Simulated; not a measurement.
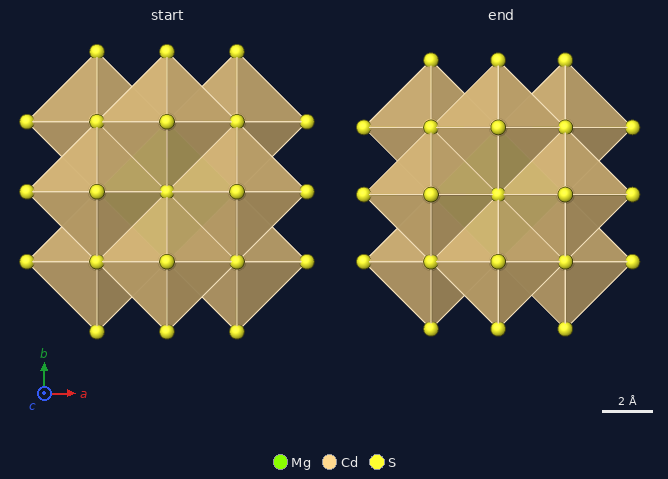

The structure of solid MgCd3S4 (a generated structure, set up in Pm-3m) (coarse preliminary run) before (left) and after (right) a relaxation, at one scale.

A polyhedral model of the cell of the calculation, seen along the c axis.

Theory: DFT PBE, scalar-relativistic, plane waves, PAW.

Input
```yaml
crystal:
  lattice:
    - [5.68183, 0.0, 0.0]
    - [0.0, 5.68183, 0.0]
    - [0.0, 0.0, 5.68183]
  atoms:
    - { symbol: Mg, position: [0.5, 0.5, 0.5] }
    - { symbol: Cd, position: [0.5, 0.0, 0.0] }
    - { symbol: Cd, position: [0.0, 0.0, 0.5] }
    - { symbol: Cd, position: [0.0, 0.5, 0.0] }
    - { symbol: S, position: [0.0, 0.5, 0.5] }
    - { symbol: S, position: [0.5, 0.5, 0.0] }
    - { symbol: S, position: [0.0, 0.0, 0.0] }
    - { symbol: S, position: [0.5, 0.0, 0.5] }
basis:
  ecutwfc: 420
kpoints:
  mp_grid: { grid: [4, 4, 4] }
hamiltonian:
  xc: pbe
scf:
  occupations: { method: gaussian, width: 0.1 }
  lower_state_search: "off"
output:
  forces: true
  stress: true
  eigenvalues: true
relax:
  adjacent_minimum: "off"
  f_tol: 0.04
  max_steps: 70
  cell: { stress_tol: 0.4 }
```

Run as
```bash
dft run input.yaml --threads 1 --pin off --max-ram 2560MiB --backend cpu --events-out ev --progress --plain --runs-dir out
```

### What changed between the two?

No atom moves by more than 0.005 Å relative to the cell. Cell: a = b = c 5.682 → 5.452 Å (−4.0 %). Volume −11.6 %. Near-neighbour distances that change, for instance: Cd2–S6 2.841 → 2.726 Å, Mg1–S5 2.841 → 2.726 Å. The space group stays Pm-3m (No. 221). Over 2 accepted moves (3 points after the start) the energy falls by 68.3 meV per atom. All forces vanish by symmetry, so only the cell relaxes. Pressure: −7.00 GPa at the start and −0.39 GPa at the end. The SCF was repeated once at an unchanged geometry on a basis and grid sized afresh for the cell, which shifted the energy by 0.5 meV per atom at most. The run took 45 s on 1 thread of AMD EPYC (Zen 3), on a shared host, peak memory 0.47 GiB.
